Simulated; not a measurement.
# Cobalt, dhcp under BLYP: from relaxation to bulk modulus

The plan for cobalt in the dhcp structure: relax it, solve it on a dense k-mesh, then scale the cell to 7 volumes from 88 to 112 % of the relaxed one and try a fit of the equation of state. Spin polarisation is left out, though the real metal is magnetic, so this state lies above the ground state. The k-meshes are 14×14×4 for the relaxation; 19×19×5 for the dense run; 16×16×5 for the volumes.

Computed with an electronic-structure code (DFT BLYP, plane waves (420 eV) with PAW, scalar-relativistic; PAW files made under PBE, frozen cores solved again for the functional, unless a step says otherwise).

**1. The system as given**

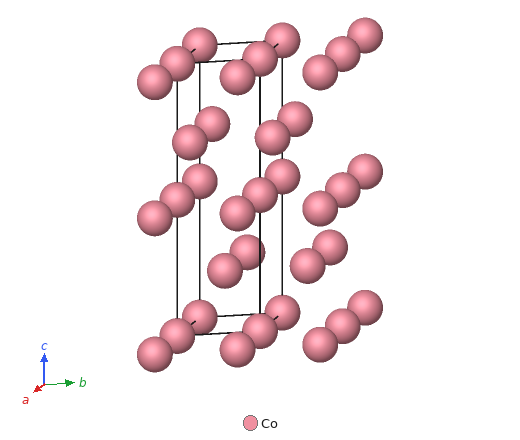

Start, viewed slightly off an axis; cobalt pink. 2×2×1 cells are drawn. Any atoms on the faces are drawn again on the opposite ones.

Structure file:

```cif
data_structure
_symmetry_space_group_name_H-M 'P 1'
_symmetry_Int_Tables_number 1
_cell_length_a 2.5019
_cell_length_b 2.5019
_cell_length_c 8.1712
_cell_angle_alpha 90.000
_cell_angle_beta 90.000
_cell_angle_gamma 120.000
_cell_volume 44.29
loop_
_atom_site_label
_atom_site_type_symbol
_atom_site_fract_x
_atom_site_fract_y
_atom_site_fract_z
_atom_site_occupancy
Co1 Co 0.00000 0.00000 0.00000 1
Co2 Co 0.00000 0.00000 0.50000 1
Co3 Co 0.33333 0.66667 0.25000 1
Co4 Co 0.66667 0.33333 0.75000 1
```

**2. Relaxing cell and atoms**

The input, input.yaml:

```yaml
crystal:
  lattice:
    - [2.5018845205, 0.0, 0.0]
    - [-1.2509422603, 2.1666955521, 0.0]
    - [0.0, 0.0, 8.1711548441]
  atoms:
    - { symbol: Co, position: [0.0, 0.0, 0.0] }
    - { symbol: Co, position: [0.0, 0.0, 0.5] }
    - { symbol: Co, position: [0.3333333333, 0.6666666667, 0.25] }
    - { symbol: Co, position: [0.6666666667, 0.3333333333, 0.75] }
hamiltonian:
  xc: blyp
  pseudopotentials:
    kind: paw
    paw:
      Co: "pseudopotentials/Co.paw"
basis:
  ecutwfc: 420
  fft_grid_basis: typed
kpoints:
  mp_grid: { grid: [14, 14, 4], shift: [0, 0, 0] }
magnetization:
  spin_polarized: false
scf:
  occupations: { method: fermi_dirac, width: 0.1 }
relax:
  max_steps: 60
  f_tol: 0.01
  cell: {}
output:
  write_density: true
  write_potential: true
  elf: true
  volumetric_format: npy
```

What it wrote, cut to the lines that bear on the results:

```text
Warning: RAYON_NUM_THREADS=2 ignored (pool sized by the plan → 2); use --threads N
[...]
Pseudopotentials: kind: paw
Pseudopotential: Co, paw, valence charge 17, recommended cutoff 420 eV (normal), <dir>
Functional definition: BLYP
[...]
Crystal: 4 atoms, lattice volume = 44.294 Å³
Basis set: ecut = 420 eV, 861 PW (Γ), exchange–correlation on 36×36×120 points (8 copies of the dense FFT grid, shifted against one another)
Bands: 41, of which v1, the nominal top of the filled ones, is band 34 counted from 1 (33 counted from 0)
Symmetry: 24 space group operations
Space group: P63/mmc (ITA 194), of the structure as read, at distance tolerance 3.5e-5 Å
k-points: 72 of 784
[...]
SCF iter   1: F=—  HF=-20536.367658 eV  |F-HF|=—  |Δ(HF+E_count)|=         —  Δρ=3.60e-2  dr2=3.64e-1  ethr=1.77e-3  ⟨swp⟩=4.9  Hψ=8804  notcnv=0  defer=4
[...]
relax step   1: F+E_penalty+E_count = -20536.31104445 eV  Δ(F+E_penalty+E_count) = +0.000e0 eV  max|allowed force component| = 3.874e-17 eV/Å  Δτ_max = 0.0000 Å  P = -4.839 GPa  Ω = 44.294 Å³  (9 SCF iters, dr2 threshold 1.00e-7 eV, accepted)
[...]
relax step   6: F+E_penalty+E_count = -20536.32722230 eV  Δ(F+E_penalty+E_count) = -2.101e-5 eV  max|allowed force component| = 4.626e-17 eV/Å  Δτ_max = 0.0000 Å  P = -0.000 GPa  Ω = 43.269 Å³  energy of the carried Pulay correction = +1.788e-5 eV  (6 SCF iters, accepted)
[...]
relax step   7: F+E_penalty+E_count = -20536.32719954 eV  Δ(F+E_penalty+E_count) = +2.276e-5 eV  max|allowed force component| = 4.163e-17 eV/Å  Δτ_max = 0.0000 Å  P = -0.001 GPa  Ω = 43.269 Å³  stress off target by 1.51e-3 GPa  SCF on the basis re-selected at this cell (its energy is not [...]
SCF converged after 7 iterations
Free energy (F): -20536.327200 eV
[...]
E sigma→0 (E₀):  -20536.156256 eV
Entropy (-TS):   -0.341887 eV (-85.472 meV/atom)
Fermi energy:    19.080881 eV
[...]
--- Forces (eV/Å), atoms counted from 1 ---
  atom   1  Co     0.00000000     0.00000000     0.00000000
  atom   2  Co     0.00000000     0.00000000    -0.00000000
  atom   3  Co     0.00000000    -0.00000000     0.00000000
  atom   4  Co    -0.00000000     0.00000000     0.00000000
[...]
--- Stress (GPa, compression-positive) ---
       -0.000929       0.000000       0.000000
        0.000000      -0.000929       0.000000
        0.000000       0.000000      -0.001511
  P = ⅓ Tr σ = -0.0011 GPa (-0.011 kbar)
--- Band table (eV; the first three rows and the last of 72) ---
[...]
--- Relaxed structure (5 steps of the walk, 5 accepted, 2 SCFs on fresh bases) ---
  F+E_penalty+E_count = -20536.32719954 eV   max|allowed force component| = 4.163e-17 eV/Å   (the final SCF, on the basis selected at the relaxed cell)
  cell:  # Å, volume = 43.2693 Å³
    - [2.48525081499763, 2.867557309891684e-11, 0.0]
    - [-1.242625407523649, 2.15229034054959, 0.0]
    - [0.0, 0.0, 8.08926881013759]
  atoms:
    - { symbol: Co, position: [-1.550244507557021e-35, -3.3911655693587667e-35, 2.940478425538145e-36] }
    - { symbol: Co, position: [-4.765832963160972e-36, -2.3263627284757783e-35, 0.5] }
    - { symbol: Co, position: [0.3333333333333333, 0.6666666666666667, 0.25] }
    - { symbol: Co, position: [0.6666666666666667, 0.3333333333333333, 0.7499999999999999] }
```

It took 25 s on 2 threads of an Arm CPU, shared host; peak memory 0.4 GiB.

Relaxation path:

```csv
step,energy change (meV/atom),largest force (eV/Å),pressure (GPa),volume (Å³/atom)
1,0.00,0.0000,-4.84,11.074
2,-3.41,0.0000,-2.14,10.929
3,-4.31,0.0000,0.10,10.816
4,-4.31,0.0000,0.00,10.821
5,-4.04,0.0000,-0.07,10.821
6,-4.04,0.0000,0.00,10.817
7,-4.04,0.0000,0.00,10.817
```

Steps that repeat a cell are solved on a basis chosen anew, so their changes of energy are no gain of the relaxation.

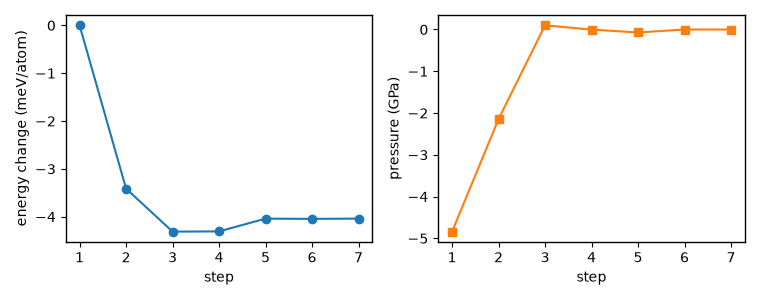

Energy and pressure over the accepted steps.

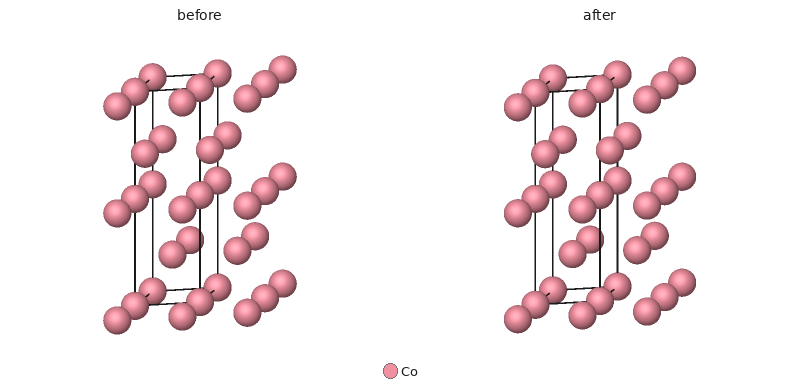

Start and end of the relaxation side by side. The cells drawn are those of the first picture.

Changes in the cell that was computed:

|  | before | after | change |
| --- | --- | --- | --- |
| a (Å) | 2.502 | 2.485 | -0.7 % |
| b (Å) | 2.502 | 2.485 | -0.7 % |
| c (Å) | 8.171 | 8.089 | -1.0 % |
| volume (Å³/atom) | 11.074 | 10.817 | -2.3 % |
| shortest distance (Å) | 2.502 | 2.480 | -0.9 % |
| space group (spins left aside) | P6_3/mmc | P6_3/mmc | same |

**3. The energy on a finer k-mesh**

The input, input.yaml:

```yaml
crystal:
  lattice:
    - [2.485250815, 0.0, 0.0]
    - [-1.2426254075, 2.1522903405, 0.0]
    - [0.0, 0.0, 8.0892688101]
  atoms:
    - { symbol: Co, position: [1.0, 1.0, 0.0] }
    - { symbol: Co, position: [1.0, 1.0, 0.5] }
    - { symbol: Co, position: [0.3333333333, 0.6666666667, 0.25] }
    - { symbol: Co, position: [0.6666666667, 0.3333333333, 0.75] }
hamiltonian:
  xc: blyp
  pseudopotentials:
    kind: paw
    paw:
      Co: "pseudopotentials/Co.paw"
basis:
  ecutwfc: 420
  fft_grid_basis: typed
kpoints:
  mp_grid: { grid: [19, 19, 5], shift: [0, 0, 0] }
magnetization:
  spin_polarized: false
scf:
  occupations: { method: fermi_dirac, width: 0.1 }
```

What it wrote, cut to the lines that bear on the results:

```text
Warning: RAYON_NUM_THREADS=2 ignored (pool sized by the plan → 2); use --threads N
[...]
[... 3 set-up lines as earlier in the session ...]
[...]
Crystal: 4 atoms, lattice volume = 43.269 Å³
Basis set: ecut = 420 eV, 813 PW (Γ), exchange–correlation on 36×36×120 points (8 copies of the dense FFT grid, shifted against one another)
Bands: 41, of which v1, the nominal top of the filled ones, is band 34 counted from 1 (33 counted from 0)
[... 2 set-up lines as earlier in the session ...]
k-points: 120 of 1805
[...]
SCF iter   1: F=—  HF=-20536.385712 eV  |F-HF|=—  |Δ(HF+E_count)|=         —  Δρ=3.65e-2  dr2=3.63e-1  ethr=1.77e-3  ⟨swp⟩=4.9  Hψ=14649  notcnv=0  defer=9
[...]
SCF iter   9: F=-20536.329422 eV  HF=-20536.329422 eV  |F-HF|=6.81e-9  |Δ(HF+E_count)|=   3.16e-8  Δρ=6.41e-6  dr2=1.26e-8  ethr=1.47e-10  ⟨swp⟩=2.0  Hψ=9510  notcnv=0
[...]
SCF converged after 9 iterations
Free energy (F): -20536.329422 eV
[...]
E sigma→0 (E₀):  -20536.160253 eV
Entropy (-TS):   -0.338338 eV (-84.585 meV/atom)
Fermi energy:    19.081234 eV
[...]
```

Wall time 5.1 s (2 threads of an Arm CPU, shared host); peak memory 0.41 GiB.

**4. Volume × 0.88**

input.yaml, as its differences from that of step 3:

```diff
@@ -2,5 +2,5 @@
   lattice:
-    - [2.485250815, 0.0, 0.0]
-    - [-1.2426254075, 2.1522903405, 0.0]
-    - [0.0, 0.0, 8.0892688101]
+    - [2.381576021, 0.0, 0.0]
+    - [-1.1907880105, 2.0625053352, 0.0]
+    - [0.0, 0.0, 7.7518166412]
   atoms:
@@ -20,3 +20,3 @@
 kpoints:
-  mp_grid: { grid: [19, 19, 5], shift: [0, 0, 0] }
+  mp_grid: { grid: [16, 16, 5], shift: [0, 0, 0] }
 magnetization:
@@ -25 +25,8 @@
   occupations: { method: fermi_dirac, width: 0.1 }
+  lower_state_search: "off"
+output:
+  stress: true
+  write_density: true
+  write_potential: true
+  elf: true
+  volumetric_format: npy
```

What it wrote, cut to the lines that bear on the results:

```text
Warning: RAYON_NUM_THREADS=2 ignored (pool sized by the plan → 2); use --threads N
[...]
[... 3 set-up lines as earlier in the session ...]
[...]
Crystal: 4 atoms, lattice volume = 38.077 Å³
Basis set: ecut = 420 eV, 721 PW (Γ), exchange–correlation on 32×32×108 points (8 copies of the dense FFT grid, shifted against one another)
Bands: 41, of which v1, the nominal top of the filled ones, is band 34 counted from 1 (33 counted from 0)
[... 1 set-up line as earlier in the session ...]
Space group: P63/mmc (ITA 194), of the structure as read, at distance tolerance 3.4e-5 Å
k-points: 90 of 1280
[...]
SCF iter   1: F=—  HF=-20535.835828 eV  |F-HF|=—  |Δ(HF+E_count)|=         —  Δρ=3.74e-2  dr2=3.22e-1  ethr=1.77e-3  ⟨swp⟩=5.3  Hψ=11113  notcnv=0  defer=9
[...]
SCF iter   7: F=-20535.787059 eV  HF=-20535.787059 eV  |F-HF|=1.36e-9  |Δ(HF+E_count)|=   1.06e-7  Δρ=5.01e-6  dr2=3.54e-9  ethr=1.47e-10  ⟨swp⟩=9.8  Hψ=27757  notcnv=0
[...]
SCF converged after 7 iterations
Free energy (F): -20535.787059 eV
[...]
E sigma→0 (E₀):  -20535.646981 eV
Entropy (-TS):   -0.280156 eV (-70.039 meV/atom)
Fermi energy:    22.266728 eV
[...]
--- Stress (GPa, compression-positive) ---
       37.795371       0.000000       0.000000
        0.000000      37.795371       0.000000
        0.000000       0.000000      38.255809
  P = ⅓ Tr σ = 37.9489 GPa (379.489 kbar)
--- Band table (eV; the first three rows and the last of 90) ---
[...]
```

Run time: 5.2 s. Hardware: 2 threads of an Arm CPU, shared host; peak memory 0.39 GiB.

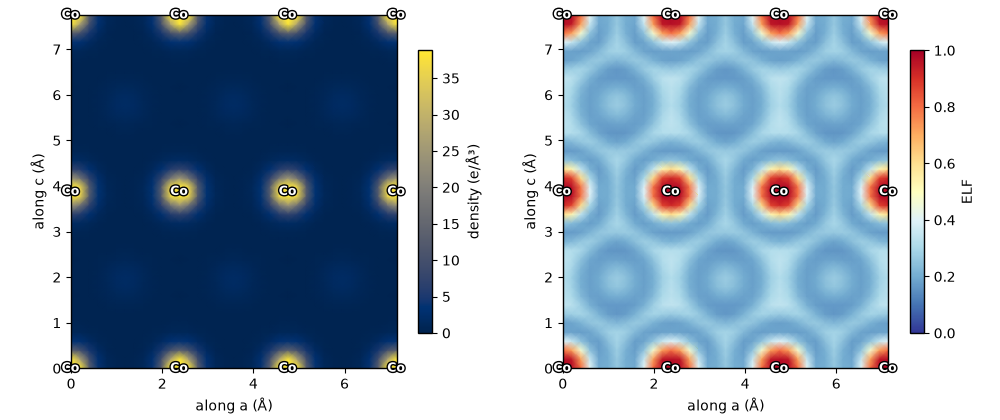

Density (left) and ELF (right) in a lattice plane of the grid's cell (edges 2.38 and 7.75 Å, at 0.000 of the third edge), which holds Co. Only atoms in the plane are labelled; the density scale stops at 38.82 e/Å³. Both are smooth fields of the valence electrons: close to the nuclei they are not physical.

[end of part 1 of 2]
